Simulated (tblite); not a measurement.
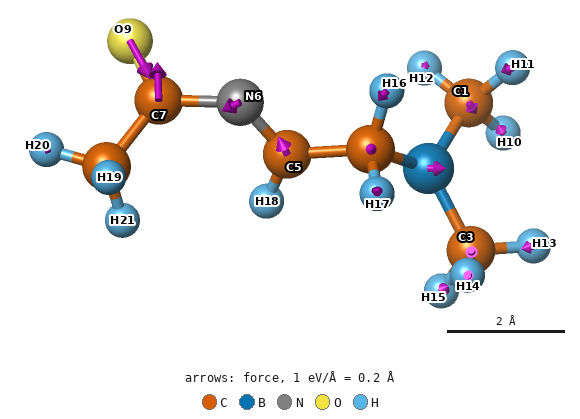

Starting geometry of C6H12BNO with the computed forces as purple arrows. A ball-and-stick model, seen at a tilt.

Method: GFN2-xTB geometry optimisation, gas phase in tblite 0.8.0. 

Question: Is this structure relaxed? If not, where do the atoms go?

Answer: It isn't relaxed: the largest force vector, on the O atom, is 4.30 eV/Å. The final displacements have little in common with the starting forces (cosine between the two patterns 0.13). The atom that moves furthest after the best rigid fit is the O atom (1.93 Å). By element the largest moves are O 1.93 Å, H 1.69 Å, C 0.87 Å, N 0.72 Å, B 0.26 Å. Some distances before and after: C–N 1.424 → 1.356 Å, C–O 1.275 → 1.211 Å, C–H 1.126 → 1.087 Å, B–C 1.578 → 1.608 Å. Among the angles between lasting bonds that change: C–N–C 124.8° → 135.6°, N–C–C 120.6° → 112.9°, H–C–H 113.6° → 106.2°. Among other motions, groups turn about C–N by about 45°, C–C by about 40°. Over 154 geometry steps the energy falls by 0.892 eV. Cost: 2 s on 1 thread of Arm Neoverse N1, with other jobs on the host.
